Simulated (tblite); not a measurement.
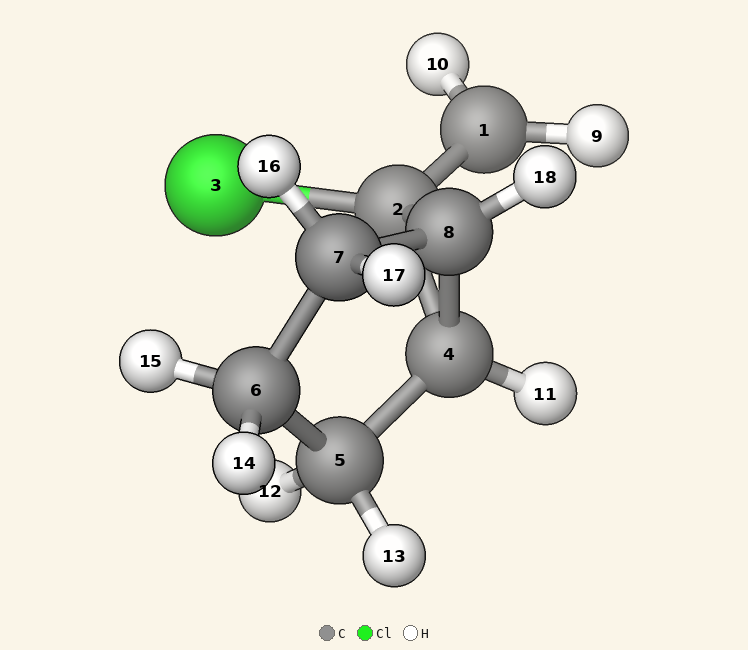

Charge 0, doublet. The computed structure is the end point of a GFN2-xTB optimisation. A GFN2-xTB frequency run at this geometry shows a minimum.

Estimate the angles C1–C2–Cl3, C2–C4–C5, Cl3–C2–C4, C4–C2–C8, C4–C5–C6, C4–C5–H12, C4–C5–H13, C5–C4–C8, C5–C4–H11, C5–C6–C7, C6–C5–H12, C8–C4–H11.

| angle | degrees |
| --- | --- |
| C1–C2–Cl3 | 113.1 |
| C2–C4–C5 | 118.3 |
| Cl3–C2–C4 | 118.0 |
| C4–C2–C8 | 58.0 |
| C4–C5–C6 | 106.4 |
| C4–C5–H12 | 111.7 |
| C4–C5–H13 | 108.5 |
| C5–C4–C8 | 109.2 |
| C5–C4–H11 | 117.8 |
| C5–C6–C7 | 107.3 |
| C6–C5–H12 | 111.3 |
| C8–C4–H11 | 122.5 |

Timing: the GFN2-xTB harmonic vibrations run behind this (18 atoms in its input) took 0.66 s of wall time on one thread of Arm Neoverse V1, with a peak memory of 0.18 GiB. The host was shared with other jobs, which can slow a run.
